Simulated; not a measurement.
## Te2W monolayer (1T): optical mode 3 Eu to Au single part against strain, fitted and tested on a withheld row

System: Te2W monolayer (1T), 1 W and 2 Te in the cell. From the study “Te2W monolayer (1T): modes against uniaxial strain along a, the zigzag direction, with the width clamped”.

Method: DFT LDA, scalar-relativistic, plane waves, PAW; PAW set soft_1. Settings shared by all rows: cutoff 420 eV. The width is clamped, so the contraction across the strain that a free sheet shows is left out. These are harmonic frequencies at zero temperature: anharmonic shifts, linewidths and thermal expansion are left out. Spin-orbit coupling is left out, which can matter for the heavy elements here. The starting cell was built on a prototype and not taken from a measurement. The PAW files were made for PBE; the program adapts parts of them to the functional of the run, but their partial waves stay those of PBE, an approximation that was not tested in this session. Only the zone centre was solved, so an instability at another wavevector cannot show here.

Optical modes are counted from below at rest and tracked from member to member by their patterns, and modes that stay within 0.3 cm⁻¹ of each other stand once; the cell is clamped and the atoms are relaxed; all runs use 15×15×1 k points and Methfessel-Paxton smearing of 0.2 eV.

The table, with one value held back:

```csv
strain (%),optical mode 3 Eu to Au single part (cm⁻¹)
-3,159.49
-2,158.24
-1,?
0,155.02
1,152.95
2,150.58
3,147.90
4,144.90
5,141.56
```

**Question.** Fit the rows given and predict the optical mode 3 Eu to Au single part at strain = -1 %.

**Law.** A mode that keeps its pattern shifts smoothly with strain, linearly at first; a cubic holds the slope and its change. In symbols, ω = c0 + c1 x + c2 x² + c3 x³, x in %, with optical mode 3 Eu to Au single part in cm⁻¹.

**Fit.** Least squares on 8 rows gives c0 = 155.006, c1 = -1.9114, c2 = -0.14585 and c3 = -0.0019622.

```csv
strain (%),computed,fit,computed − fit
-3,159.49,159.481,0.009
-2,158.24,158.261,-0.021
0,155.02,155.006,0.014
1,152.95,152.947,0.003
2,150.58,150.584,-0.004
3,147.90,147.906,-0.006
4,144.90,144.901,-0.001
5,141.56,141.557,0.003
```

At zero strain the mode shifts by -1.91 cm⁻¹, or -1.23 %, for each percent of strain.

**Prediction.** At strain = -1 % the law predicts 156.774 cm⁻¹. The computed value is 156.78 cm⁻¹, within one unit of its last digit of the prediction. The row lies between fitted rows, so this is an interpolation. The miss is of the size of the rounding of the printed values.

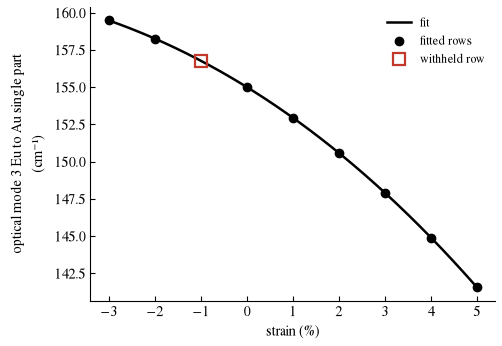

The rows, the fitted law and the withheld row.

Wall times in the study that this comes from, which may hold more runs than are used here (LDA, Te2W, 3 atoms, cutoff 420 eV), all on 4 threads of Arm Neoverse V2, shared host:

| run | k-mesh | runs | wall time |
| --- | --- | --- | --- |
| cell relaxation | 6×6×1 | 1 | 7.3 s |
| cell relaxation | 15×15×1 | 2 | 13 to 17 s each |
| DFPT phonons | 15×15×1 | 9 | 92 s to 2.2 min each |
| relaxation of atoms | 15×15×1 | 8 | 32 to 37 s each |

[Logs are printed without paths, hosts, clocks, repeated set-up lines and the standing remarks that a program may print on its own settings, such as how far it seeks lower states.]

[Hosts, paths, dates, database ids (printed as entryN), source tags and the programs' standing remarks are cut or masked in the printed files.]
